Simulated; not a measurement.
# HgP: from a guess to a relaxed structure, part 2 of 3

Aim: relax a trial structure of HgP and see where it ends.

DFT PBE, scalar-relativistic, plane waves, PAW. The steps go on from the part before.

### 3 A loose first relaxation

input.yaml

```yaml
crystal:
  lattice:
    - [4.76536, 0.0, 0.0]
    - [0.0, 4.76536, 0.0]
    - [0.0, 0.0, 14.0]
  atoms:
    - { symbol: Hg, position: [0.0, 0.0, 0.5] }
    - { symbol: P, position: [0.5, 0.5, 0.5] }
  periodic: [true, true, false]
basis:
  ecutwfc: 420
kpoints:
  mp_grid: { grid: [4, 4, 1] }
hamiltonian:
  xc: pbe
scf:
  occupations: { method: gaussian, width: 0.1 }
  lower_state_search: "off"
output:
  forces: true
  stress: true
  eigenvalues: true
relax:
  adjacent_minimum: "off"
  f_tol: 0.04
  max_steps: 70
  cell: { stress_2d_tol: 0.16 }
```

Run with:

```sh
dft run input.yaml --threads 1 --pin off --max-ram 2048MiB --backend cpu --events-out ev --progress --plain --runs-dir out
```

The log of the run:

```text
Warning: crystal.periodic: the lattice vector that does not repeat stood 0.000° off the slab's normal, 14.000 Å along it as the deck builds it. The run solves the slab on a vector along the normal, 23.800 Å long, with every atom where it was (on the deck's vector they left 14.00 Å outside them, and the widest stretch free of ions among them is 0.00 Å). A fractional position that the run reports is one of the run's cell, which starts as this one, and not of the deck's: it goes into a deck with that cell's vectors. The slab on that cell runs as it stands in a deck that lists each atom with its symbol and moment, types crystal.periodic and leaves out crystal.checkpoint, crystal.saddle_side, crystal.structure_sha256, crystal.space_group, crystal.setting, crystal.reduce_to_primitive, crystal.supercell, crystal.defects and each atom's wyckoff. Where those keys changed the vectors of the plane, lay the indices of each lattice_plane and lattice_line anew on these rows. Along the normal they count this vector already. An outside_sphere can name other atoms there (type this run's as sites). In the order of the run's atom list the slab is: crystal.lattice: [[4.76536, 0.0, 0.0], [0.0, 4.76536, 0.0], [0.0, 0.0, 23.8]]; position: [0.0, 0.0, 0.29411764705882354]; position: [0.5, 0.5, 0.29411764705882354];
Warning: RAYON_NUM_THREADS=1 ignored (pool sized by the plan → 1); use --threads N
crystal.periodic: the lattice vector that does not repeat stood 0.000° off the slab's normal, 14.000 Å along it as the deck builds it. The run solves the slab on a vector along the normal, 23.800 Å long, with every atom where it was (on the deck's vector they left 14.00 Å outside them, and the widest stretch free of ions among them is 0.00 Å). A fractional position that the run reports is one of the run's cell, which starts as this one, and not of the deck's: it goes into a deck with that cell's vectors. The slab on that cell runs as it stands in a deck that lists each atom with its symbol and moment, types crystal.periodic and leaves out crystal.checkpoint, crystal.saddle_side, crystal.structure_sha256, crystal.space_group, crystal.setting, crystal.reduce_to_primitive, crystal.supercell, crystal.defects and each atom's wyckoff. Where those keys changed the vectors of the plane, lay the indices of each lattice_plane and lattice_line anew on these rows. Along the normal they count this vector already. An outside_sphere can name other atoms there (type this run's as sites). In the order of the run's atom list the slab is: crystal.lattice: [[4.76536, 0.0, 0.0], [0.0, 4.76536, 0.0], [0.0, 0.0, 23.8]]; position: [0.0, 0.0, 0.29411764705882354]; position: [0.5, 0.5, 0.29411764705882354];
Engine: dft, aarch64-unknown-linux-gnu
Pseudopotentials: kind: paw
Pseudopotential: Hg, paw, valence charge 20, recommended cutoff 420 eV (normal), Hg.paw
Pseudopotential: P, paw, valence charge 5, recommended cutoff 420 eV (normal), P.paw
Functional definition: PBE
  parameter kappa = 0.804
  parameter beta = 0.06672455060314922
  exchange = pbe_x(kappa = kappa, mu = beta*pi^2/3)
  correlation = pbe_c(beta = beta)
Crystal: 2 atoms, lattice volume = 540.466 Å³
Basis set: ecut = 420 eV, 10503 PW (Γ), exchange–correlation on 64×64×320 points (8 copies of the dense FFT grid, shifted against one another)
Bands: 17, of which v1, the nominal top of the filled ones, is band 13 counted from 1 (12 counted from 0)
Symmetry: 16 space group operations
Space group: P4/mmm (ITA 123), of the structure as read, at distance tolerance 8.1e-5 Å
k-points: 6 of 16
Non-local potential: Hg, projectors of the file, l = 0: 3, l = 1: 2, l = 2: 2, l = 3: 1
Non-local potential: P, projectors of the file, l = 0: 2, l = 1: 2, l = 2: 2
PAW form: soft (Blöchl's): semilocal exchange-correlation on the pseudo side does not see the compensation charge
PAW one-centre angular grid: Hg, 590 points (default); XC on 64 Gauss nodes
PAW one-centre angular grid: P, 110 points (default); XC on 64 Gauss nodes
Initial density: superposition of atomic densities (neutral atoms: chi_scale 0, normalization atom), corrected by the library's trained network
Initial wavefunctions: pseudopotential atomic-orbital guess
Functional: x = pbe(κ = 0.804, μ = 0.2195149727645171), c = pbe(β = 0.06672455060314922)
SCF iter   1: F=—  HF=-14565.613710 eV  |F-HF|=—  |Δ(HF+E_count)|=         —  Δρ=2.08e-3  dr2=3.31e-2  ethr=1.77e-3  ⟨swp⟩=9.8  Hψ=732  notcnv=0
preconditioner: auto → LDOS  [metal: Δε(μ)=0.038 eV  Ē_g=8.078 eV  σ=0.100 eV  W_gap=0.21  n_scr=40 (ndim 8)  ℏωp=6.6 eV  f_vac=0.804  D(μ)=8.29/eV (n_scr^D=40)  β→1.0]
SCF iter   2: F=—  HF=-14565.615797 eV  |F-HF|=—  |Δ(HF+E_count)|=   2.09e-3  Δρ=2.04e-3  dr2=2.34e-2  ethr=1.33e-4  ⟨swp⟩=3.5  Hψ=262  notcnv=0
SCF iter   3: F=—  HF=-14565.612820 eV  |F-HF|=—  |Δ(HF+E_count)|=   2.98e-3  Δρ=3.38e-4  dr2=1.23e-3  ethr=9.35e-5  ⟨swp⟩=1.5  Hψ=115  notcnv=0
SCF iter   4: F=—  HF=-14565.613148 eV  |F-HF|=—  |Δ(HF+E_count)|=   3.28e-4  Δρ=1.43e-4  dr2=2.37e-4  ethr=4.91e-6  ⟨swp⟩=2.7  Hψ=179  notcnv=0
SCF iter   5: F=—  HF=-14565.613184 eV  |F-HF|=—  |Δ(HF+E_count)|=   3.65e-5  Δρ=4.53e-5  dr2=1.76e-5  ethr=9.49e-7  ⟨swp⟩=2.0  Hψ=156  notcnv=0
SCF iter   6: F=—  HF=-14565.613197 eV  |F-HF|=—  |Δ(HF+E_count)|=   1.28e-5  Δρ=3.00e-5  dr2=5.05e-6  ethr=7.05e-8  ⟨swp⟩=3.3  Hψ=248  notcnv=0
SCF iter   7: F=—  HF=-14565.613196 eV  |F-HF|=—  |Δ(HF+E_count)|=   1.14e-6  Δρ=7.19e-6  dr2=2.43e-7  ethr=2.02e-8  ⟨swp⟩=3.0  Hψ=185  notcnv=0
iter 8 did not close the SCF: its close was put off until two iterations running show no level that it waits for move by more than its bar (scf_convergence_deferred on its scf_iter line)
SCF iter   8: F=-14565.613196 eV  HF=-14565.613196 eV  |F-HF|=7.99e-10  |Δ(HF+E_count)|=   4.24e-7  Δρ=1.54e-6  dr2=2.30e-8  ethr=4.00e-10  ⟨swp⟩=11.3  Hψ=569  notcnv=0
iter 9 did not close the SCF: its close was put off until two iterations running show no level that it waits for move by more than its bar (scf_convergence_deferred on its scf_iter line)
SCF iter   9: F=-14565.613196 eV  HF=-14565.613196 eV  |F-HF|=1.09e-9  |Δ(HF+E_count)|=   7.97e-9  Δρ=2.04e-7  dr2=4.62e-10  ethr=9.21e-11  ⟨swp⟩=3.3  Hψ=368  notcnv=0
SCF iter  10: F=-14565.613196 eV  HF=-14565.613196 eV  |F-HF|=1.58e-10  |Δ(HF+E_count)|=   1.02e-9  Δρ=5.77e-8  dr2=1.52e-11  ethr=1.85e-12  ⟨swp⟩=1.3  Hψ=297  notcnv=0
SCF 1 converged in 10 iterations: F = -14565.613196 eV  dr2 = 1.52e-11
relax step   1: F+E_penalty+E_count = -14565.61319623 eV  Δ(F+E_penalty+E_count) = +0.000e0 eV  max|allowed force component| = 0.000e0 eV/Å  Δτ_max = 0.0000 Å  P = -3.413 N/m  Ω = 540.466 Å³  fix = [c, alpha, beta]  reactions: c +0.000 N/m  (10 SCF iters, dr2 threshold 1.00e-7 eV, accepted)
Crystal: 2 atoms, lattice volume = 493.096 Å³
Basis set: ecut = 420 eV, 9647 PW (Γ), exchange–correlation on 64×64×320 points (8 copies of the dense FFT grid, shifted against one another)
Initial density: handed on by an earlier stage of this run
Initial wavefunctions: those handed on with the density
iter 1 solved again at ethr=1.24e-4 eV; its pass at ethr=3.10e-3 eV (dr2=3.11e-2 eV) is discarded
SCF iter   1: F=—  HF=-14566.082102 eV  |F-HF|=—  |Δ(HF+E_count)|=         —  Δρ=1.76e-3  dr2=3.08e-2  ethr=1.24e-4  ⟨swp⟩=2.0  Hψ=741  notcnv=0
preconditioner: auto → LDOS  [metal: Δε(μ)=0.043 eV  Ē_g=8.302 eV  σ=0.100 eV  W_gap=0.23  n_scr=40 (ndim 8)  ℏωp=6.9 eV  f_vac=0.802  D(μ)=6.83/eV (n_scr^D=30)  β→1.0]
SCF iter   2: F=—  HF=-14566.075234 eV  |F-HF|=—  |Δ(HF+E_count)|=   6.87e-3  Δρ=1.10e-3  dr2=6.37e-3  ethr=1.23e-4  ⟨swp⟩=2.5  Hψ=171  notcnv=0
SCF iter   3: F=—  HF=-14566.075402 eV  |F-HF|=—  |Δ(HF+E_count)|=   1.69e-4  Δρ=6.80e-4  dr2=2.57e-3  ethr=2.55e-5  ⟨swp⟩=2.2  Hψ=203  notcnv=0
SCF iter   4: F=—  HF=-14566.075312 eV  |F-HF|=—  |Δ(HF+E_count)|=   9.07e-5  Δρ=3.02e-4  dr2=6.54e-4  ethr=1.03e-5  ⟨swp⟩=1.5  Hψ=104  notcnv=0
SCF iter   5: F=—  HF=-14566.075242 eV  |F-HF|=—  |Δ(HF+E_count)|=   6.99e-5  Δρ=9.73e-5  dr2=6.55e-5  ethr=2.62e-6  ⟨swp⟩=2.5  Hψ=165  notcnv=0
SCF iter   6: F=—  HF=-14566.075274 eV  |F-HF|=—  |Δ(HF+E_count)|=   3.23e-5  Δρ=1.70e-5  dr2=2.92e-6  ethr=2.62e-7  ⟨swp⟩=2.3  Hψ=160  notcnv=0
SCF iter   7: F=-14566.075275 eV  HF=-14566.075275 eV  |F-HF|=3.81e-8  |Δ(HF+E_count)|=   1.04e-6  Δρ=5.09e-6  dr2=1.49e-7  ethr=8.00e-10  ⟨swp⟩=8.8  Hψ=666  notcnv=0
SCF 2 converged in 7 iterations: F = -14566.075275 eV  dr2 = 1.49e-7
relax step   2: F+E_penalty+E_count = -14566.07527517 eV  Δ(F+E_penalty+E_count) = -4.621e-1 eV  max|allowed force component| = 2.207e-25 eV/Å  Δτ_max = 0.0000 Å  P = -3.999 N/m  Ω = 493.096 Å³  energy of the carried Pulay correction = +9.449e-4 eV  fix = [c, alpha, beta]  reactions: c +0.000 N/m  (7 SCF iters, dr2 threshold 2.00e-7 eV, accepted)
Crystal: 2 atoms, lattice volume = 444.047 Å³
Basis set: ecut = 420 eV, 8647 PW (Γ), exchange–correlation on 64×64×320 points (8 copies of the dense FFT grid, shifted against one another)
iter 1 solved again at ethr=1.65e-4 eV; its pass at ethr=3.10e-3 eV (dr2=4.11e-2 eV) is discarded
SCF iter   1: F=—  HF=-14566.630508 eV  |F-HF|=—  |Δ(HF+E_count)|=         —  Δρ=2.13e-3  dr2=4.12e-2  ethr=1.65e-4  ⟨swp⟩=2.3  Hψ=752  notcnv=0
preconditioner: auto → LDOS  [metal: Δε(μ)=0.045 eV  Ē_g=8.680 eV  σ=0.100 eV  W_gap=0.25  n_scr=40 (ndim 8)  ℏωp=7.3 eV  f_vac=0.802  D(μ)=5.45/eV (n_scr^D=22)  β→1.0]
SCF iter   2: F=—  HF=-14566.619545 eV  |F-HF|=—  |Δ(HF+E_count)|=   1.10e-2  Δρ=7.96e-4  dr2=3.86e-3  ethr=1.65e-4  ⟨swp⟩=2.7  Hψ=173  notcnv=0
SCF iter   3: F=—  HF=-14566.620590 eV  |F-HF|=—  |Δ(HF+E_count)|=   1.04e-3  Δρ=6.52e-4  dr2=1.92e-3  ethr=1.54e-5  ⟨swp⟩=3.0  Hψ=250  notcnv=0
SCF iter   4: F=—  HF=-14566.620361 eV  |F-HF|=—  |Δ(HF+E_count)|=   2.29e-4  Δρ=1.62e-4  dr2=1.98e-4  ethr=7.70e-6  ⟨swp⟩=1.2  Hψ=102  notcnv=0
SCF iter   5: F=—  HF=-14566.620471 eV  |F-HF|=—  |Δ(HF+E_count)|=   1.10e-4  Δρ=9.71e-5  dr2=4.48e-5  ethr=7.92e-7  ⟨swp⟩=2.5  Hψ=169  notcnv=0
SCF iter   6: F=—  HF=-14566.620455 eV  |F-HF|=—  |Δ(HF+E_count)|=   1.59e-5  Δρ=1.73e-5  dr2=2.73e-6  ethr=1.79e-7  ⟨swp⟩=3.3  Hψ=207  notcnv=0
SCF iter   7: F=—  HF=-14566.620461 eV  |F-HF|=—  |Δ(HF+E_count)|=   5.47e-6  Δρ=1.06e-5  dr2=4.17e-7  ethr=1.09e-8  ⟨swp⟩=2.7  Hψ=169  notcnv=0
iter 8 did not close the SCF: its close was put off until two iterations running show no level that it waits for move by more than its bar (scf_convergence_deferred on its scf_iter line)
SCF iter   8: F=-14566.620461 eV  HF=-14566.620461 eV  |F-HF|=7.58e-9  |Δ(HF+E_count)|=   1.64e-7  Δρ=9.71e-7  dr2=8.92e-9  ethr=8.00e-10  ⟨swp⟩=10.2  Hψ=560  notcnv=0
iter 9 did not close the SCF: its close was put off until two iterations running show no level that it waits for move by more than its bar (scf_convergence_deferred on its scf_iter line)
SCF iter   9: F=-14566.620461 eV  HF=-14566.620461 eV  |F-HF|=1.06e-9  |Δ(HF+E_count)|=   8.79e-9  Δρ=3.67e-7  dr2=7.73e-10  ethr=3.57e-11  ⟨swp⟩=2.5  Hψ=338  notcnv=0
SCF iter  10: F=-14566.620461 eV  HF=-14566.620461 eV  |F-HF|=2.09e-10  |Δ(HF+E_count)|=   1.14e-9  Δρ=2.97e-8  dr2=3.56e-12  ethr=3.09e-12  ⟨swp⟩=2.2  Hψ=332  notcnv=0
SCF 3 converged in 10 iterations: F = -14566.620461 eV  dr2 = 3.56e-12
relax step   3: F+E_penalty+E_count = -14566.62046096 eV  Δ(F+E_penalty+E_count) = -5.452e-1 eV  max|allowed force component| = 1.775e-30 eV/Å  Δτ_max = 0.0000 Å  P = -4.397 N/m  Ω = 444.047 Å³  energy of the carried Pulay correction = +2.019e-3 eV  fix = [c, alpha, beta]  reactions: c +0.000 N/m  (10 SCF iters, dr2 threshold 2.00e-7 eV, accepted)
[... 16 lines left out ...]
relax step   4: F+E_penalty+E_count = -14567.15131944 eV  Δ(F+E_penalty+E_count) = -5.309e-1 eV  max|allowed force component| = 1.624e-24 eV/Å  Δτ_max = 0.0000 Å  P = -4.126 N/m  Ω = 397.568 Å³  energy of the carried Pulay correction = +3.142e-3 eV  fix = [c, alpha, beta]  reactions: c +0.000 N/m  (9 SCF iters, dr2 threshold 2.00e-7 eV, accepted)
[... 16 lines left out ...]
relax step   5: F+E_penalty+E_count = -14567.54146756 eV  Δ(F+E_penalty+E_count) = -3.901e-1 eV  max|allowed force component| = 1.635e-24 eV/Å  Δτ_max = 0.0000 Å  P = -2.226 N/m  Ω = 353.657 Å³  energy of the carried Pulay correction = +4.310e-3 eV  fix = [c, alpha, beta]  reactions: c +0.000 N/m  (9 SCF iters, dr2 threshold 2.00e-7 eV, accepted)
[... 16 lines left out ...]
relax step   6: F+E_penalty+E_count = -14567.65574267 eV  Δ(F+E_penalty+E_count) = -1.143e-1 eV  max|allowed force component| = 2.712e-31 eV/Å  Δτ_max = 0.0000 Å  P = +1.352 N/m  Ω = 312.315 Å³  energy of the carried Pulay correction = +5.517e-3 eV  fix = [c, alpha, beta]  reactions: c +0.000 N/m  (9 SCF iters, dr2 threshold 2.00e-7 eV, accepted)
[... 15 lines left out ...]
relax step   7: F+E_penalty+E_count = -14567.66483082 eV  Δ(F+E_penalty+E_count) = -9.088e-3 eV  max|allowed force component| = 1.972e-31 eV/Å  Δτ_max = 0.0000 Å  P = -0.706 N/m  Ω = 325.752 Å³  energy of the carried Pulay correction = +5.112e-3 eV  fix = [c, alpha, beta]  reactions: c +0.000 N/m  (8 SCF iters, dr2 threshold 2.00e-7 eV, accepted)
[... 15 lines left out ...]
relax step   8: F+E_penalty+E_count = -14567.66974435 eV  Δ(F+E_penalty+E_count) = -4.914e-3 eV  max|allowed force component| = 1.578e-30 eV/Å  Δτ_max = 0.0000 Å  P = +0.091 N/m  Ω = 320.038 Å³  energy of the carried Pulay correction = +5.283e-3 eV  fix = [c, alpha, beta]  reactions: c +0.000 N/m  (8 SCF iters, dr2 threshold 2.00e-7 eV, accepted)
Basis set: ecut = 420 eV, 6279 PW (Γ), exchange–correlation on 50×50×320 points (8 copies of the dense FFT grid, shifted against one another)
Initial wavefunctions: pseudopotential atomic-orbital guess (no wavefunctions were taken with the density)
iter 1 solved again at ethr=7.41e-7 eV; its pass at ethr=3.10e-3 eV (dr2=1.85e-4 eV) is discarded
SCF iter   1: F=—  HF=-14567.667547 eV  |F-HF|=—  |Δ(HF+E_count)|=         —  Δρ=1.72e-4  dr2=1.34e-5  ethr=7.41e-7  ⟨swp⟩=5.3  Hψ=1275  notcnv=0
preconditioner: auto → LDOS  [insulator: Δε(μ)=0.421 eV  Ē_g=10.459 eV  σ=0.100 eV  W_gap=0.50  n_scr=24 (ndim 8)  ℏωp=8.6 eV  f_vac=0.802  D(μ)=4.81/eV (n_scr^D=12)  ε∞_Penn≈1.7  β→1.0]
SCF iter   2: F=—  HF=-14567.667570 eV  |F-HF|=—  |Δ(HF+E_count)|=   2.33e-5  Δρ=4.00e-5  dr2=3.10e-6  ethr=5.35e-8  ⟨swp⟩=2.7  Hψ=197  notcnv=0
SCF iter   3: F=—  HF=-14567.667567 eV  |F-HF|=—  |Δ(HF+E_count)|=   3.16e-6  Δρ=8.39e-6  dr2=1.20e-7  ethr=1.24e-8  ⟨swp⟩=2.8  Hψ=212  notcnv=0
SCF iter   4: F=—  HF=-14567.667445 eV  |F-HF|=—  |Δ(HF+E_count)|=   1.22e-4  Δρ=1.28e-6  dr2=7.68e-9  ethr=4.81e-10  ⟨swp⟩=3.7  Hψ=254  notcnv=0
SCF iter   5: F=—  HF=-14567.667445 eV  |F-HF|=—  |Δ(HF+E_count)|=   5.20e-8  Δρ=6.15e-7  dr2=1.41e-9  ethr=3.07e-11  ⟨swp⟩=2.7  Hψ=172  notcnv=0
iter 6 met the thresholds in force, and the SCF goes on: an eigenvalue changes by 1.55 meV, over its tolerance of 1.03 meV (output.eigenvalues, Limitations)
SCF iter   6: F=-14567.667445 eV  HF=-14567.667445 eV  |F-HF|=1.04e-9  |Δ(HF+E_count)|=   1.57e-8  Δρ=1.40e-7  dr2=1.06e-10  ethr=1.00e-12  ⟨swp⟩=31.5  Hψ=856  notcnv=0
SCF iter   7: F=-14567.667445 eV  HF=-14567.667445 eV  |F-HF|=8.91e-11  |Δ(HF+E_count)|=  9.91e-10  Δρ=3.76e-8  dr2=5.41e-12  ethr=1.00e-12  ⟨swp⟩=5.0  Hψ=453  notcnv=0
the search or the solves at the SCF's close seem to have found levels that the self-consistency loop had missed (the run counts 1). By its estimate they hold under 1e-12 electrons; where the run keeps them, the occupations were computed again with them
SCF 9 converged in 7 iterations: F = -14567.667445 eV  dr2 = 5.41e-12
relax step   9: F+E_penalty+E_count = -14567.66744501 eV  Δ(F+E_penalty+E_count) = +2.299e-3 eV  max|allowed force component| = 7.889e-31 eV/Å  Δτ_max = 0.0000 Å  P = +0.084 N/m  Ω = 320.038 Å³  fix = [c, alpha, beta]  reactions: c +0.000 N/m  stress off target by 8.37e-2 N/m on what of the cell is left free  SCF on the basis re-selected at this cell (its energy is not comparable with the rows above)  (7 SCF iters)
basis re-selected at this cell: Δ(F+E_penalty+E_count) = +2.299e-3 eV, ΔP = -0.007 N/m vs the last step (what re-selecting the basis moved, of the pressure what is left beyond the Pulay correction that the steps carried, after the strain that the cell walked since its last selection, with what the two solves' SCF thresholds leave and, on support functions, any second-order correction that the steps lacked; it is no measure of the basis error at this ecutwfc). The dense FFT grid was sized anew with the basis: this SCF ran on 25×25×160 points, the steps before it on 32×32×160, so part of this shift can come from that change (see relax.cell in the input reference). This SCF's stress stands 8.37e-2 N/m from its target on what of the cell is left free (relax.cell.stress_2d_tol is 1.60e-1 N/m) and its largest allowed force component is 7.89e-31 eV/Å (relax.f_tol is 4.00e-2 eV/Å): within both
SCF converged after 7 iterations
an eigenvalue changed by more than its tolerance at an iteration that met the thresholds in force, so the SCF went on 1 time: the last check found none over its tolerance
Free energy (F): -14567.667445 eV
Harris-Foulkes:  -14567.667445 eV  (|F-HF|=8.91e-11)
Internal energy: -14567.643403 eV  (E = F + TS)
E sigma→0 (E₀):  -14567.655424 eV
Entropy (-TS):   -0.024042 eV (-12.021 meV/atom)
Fermi energy:    -5.078619 eV
--- Per-component energies (eV) ---
  E_band       = -841.180566
  E_kinetic    = 670.724960
  E_local      = -25495.620476  (includes V_loc(G=0)·N_el)
  E_nonlocal   = 105.681582
  E_hartree    = 12323.268454
  E_xc         = -280.215160
  E_vxc        = -320.777229  (∫ρ·V_xc dr)
  E_paw        = -10513.025603  (= ΣΔE_a)
  E_vpaw       = -447.727113  (= ΣTr[D̂ρ^β])
  E_aug_tail   = 0.000922  (compensation charges beyond the density's cutoff)
  E_ewald      = 8621.541917
  E_smearing   = -0.024042  (= −TS)
  E_closure    = 0.000000  (closes the sum)
  Σ components = -14567.667445   (vs F -14567.667445, Δ=0.00e0)
--- Forces (eV/Å), atoms counted from 1 ---
  atom   1  Hg    -0.00000000     0.00000000     0.00000000
  atom   2  P      0.00000000     0.00000000     0.00000000
  max |Σ_I F_I| component: 1.58e-30 eV/Å
--- 2D stress c σ (N/m, compression-positive) ---
        0.083695       0.000000       0.000000
        0.000000       0.083695       0.000000
        0.000000       0.000000       0.000000
  P = ½ c Tr σ = 0.0837 N/m
--- Band table (eV; the first three rows and the last of 6) ---
  k-point 0: bands = ["-120.1803", "-68.6606", "-68.6606", "-68.5441", "-16.7000", "-12.6643", "-12.3452", "-11.8339", "-11.8339", "-11.5477", "-7.1064", "-5.9413", "-5.9413", "-4.5089", "-0.8148 (-0.8160°)", "-0.4703", "0.5860"]
  k-point 1: bands = ["-120.1803", "-68.6621", "-68.6605", "-68.5440", "-16.0435", "-12.6999", "-12.6052", "-12.0320", "-11.8145", "-11.6673", "-8.8853", "-6.3153", "-4.6578", "-1.6302", "-0.6998 (-0.6998°)", "-0.1227", "0.7615"]
  k-point 2: bands = ["-120.1803", "-68.6636", "-68.6604", "-68.5439", "-14.8425", "-13.2553", "-12.9965", "-12.2054", "-11.8154", "-11.7950", "-10.1673", "-5.0788", "-2.7227", "-2.3891", "-0.2097", "1.0355", "1.0887"]
  k-point 5: bands = ["-120.1802", "-68.6634", "-68.6634", "-68.5437", "-15.7294", "-12.0519", "-12.0519", "-11.8500", "-11.6854", "-9.5825", "-8.7698", "-8.7698", "-7.5647", "-5.1112", "0.2889", "2.0944", "2.0944"]
  ° read free of the cell's end (the report's vacuum.weakly_bound_levels)
--- Relaxed structure (8 steps of the walk, 8 accepted, 1 SCFs on fresh bases) ---
  F+E_penalty+E_count = -14567.66744501 eV   max|allowed force component| = 7.889e-31 eV/Å   (the final SCF, on the basis selected at the relaxed cell)
  cell:  # Å, volume = 320.0376 Å³
    - [3.667009342053948, -2.4787691692848747e-33, 0.0]
    - [-2.4787691692848747e-33, 3.667009342053948, 0.0]
    - [0.0, 0.0, 23.8]
  atoms:
    - { symbol: Hg, position: [1.0103757604576404e-35, 1.4378323927599648e-41, 0.2941176470588235] }
    - { symbol: P, position: [0.5000000000000001, 0.5000000000000001, 0.2941176470588235] }
```

Wall time 47 s (1 thread of Arm Neoverse V1, shared host); peak memory 0.53 GiB.

Relaxation path:

| step | energy from step 1 (eV/cell) | largest force component (eV/Å) | area (Å²) |
| --- | --- | --- | --- |
| 1 | 0.0000 | 0.0000 | 22.709 |
| 2 | -0.4621 | 0.0000 | 20.718 |
| 3 | -1.0073 | 0.0000 | 18.657 |
| 4 | -1.5381 | 0.0000 | 16.705 |
| 5 | -1.9283 | 0.0000 | 14.860 |
| 6 | -2.0425 | 0.0000 | 13.122 |
| 7 | -2.0516 | 0.0000 | 13.687 |
| 8 | -2.0565 | 0.0000 | 13.447 |
| 9 | -2.0542 | 0.0000 | 13.447 |

Step 1 is the start. The plane-wave basis is chosen anew at step 9, where the geometry repeats and the energy can jump. The program itself set the box along c to 23.8 Å, to cut off the images.

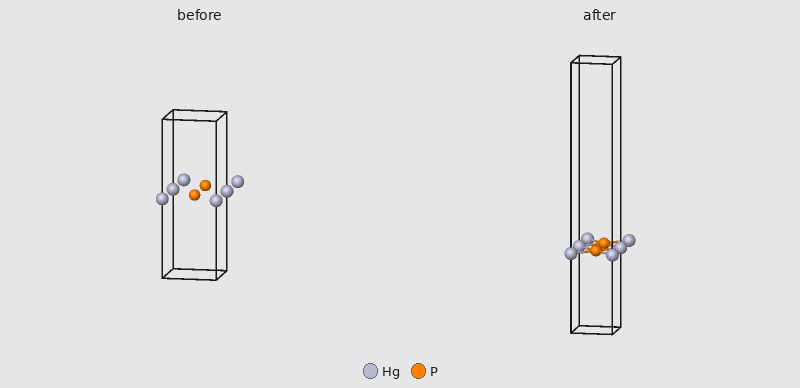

The sheet before (left) and after (right) the relaxation, at one scale.

```csv
,before,after
a (Å),4.765,3.667
b (Å),4.765,3.667
γ (°),90.0,90.0
area (Å²/atom),11.35,6.72
thickness between outermost nuclei (Å),0.00,0.00
shortest distance (Å),3.370,2.593
layer group,p4/mmm (No. 61),p4/mmm (No. 61)
```

(Part 2 of 3 ends here.)
